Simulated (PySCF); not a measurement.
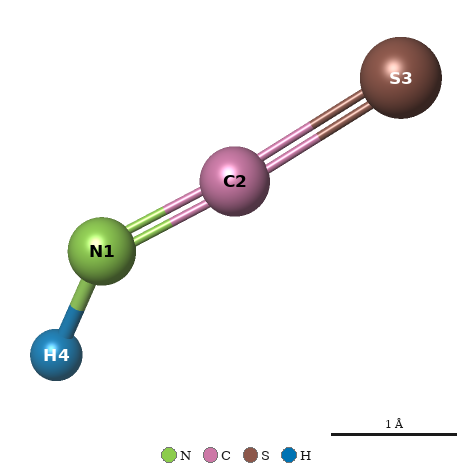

Numbered structure. The computed structure is the end point of a PBE0-D3(BJ)/def2-SVP optimisation. No frequency run is at hand to confirm it as a minimum.

Give these bond angles: C2–N1–H4, N1–C2–S3.

```
   angle  degrees
C2–N1–H4    135.4
N1–C2–S3    174.7
```

Run time: the PBE0-D3(BJ)/def2-SVP geometry optimisation behind this (4 atoms in its input) took 1.9 s of wall time on one thread of Intel Xeon 6975P-C, with a peak memory of 0.27 GiB. The host was shared with other jobs.
